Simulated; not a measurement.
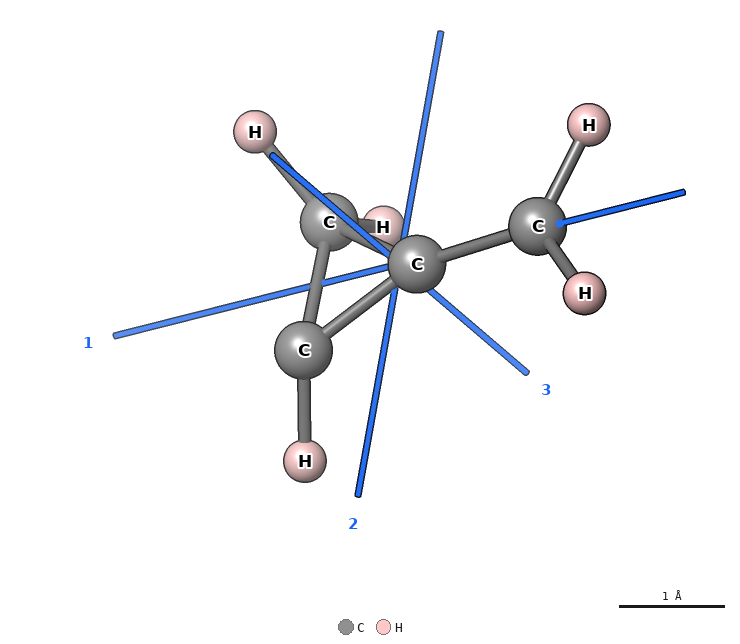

The three principal axes of inertia are drawn and numbered. Distant atoms are faded towards the background colour. The species has charge −1 and is a spin singlet. The geometry was computed by an optimisation with PBE-D4/def2-SVPD. No frequency run is at hand to confirm it as a minimum. Masses are those of the most abundant isotopes; constants are for the rigid equilibrium geometry.

Which line is the a axis (least moment of inertia), which b and which c?

a is line 1, b is line 2, c is line 3; the moments are 23.8, 71.9, 91.2 u Å².

Classify the rotor and give the rotational constants (cm⁻¹).

An asymmetric top (C1): A = 0.709, B = 0.234, C = 0.185 cm⁻¹. Ray's parameter κ is −0.81, nearer the prolate limit.

Cost: a run of the calculation behind this (9 atoms in its input) took 17 s on 2 threads of AMD EPYC 7R32. The host was shared, and the program was a development build.
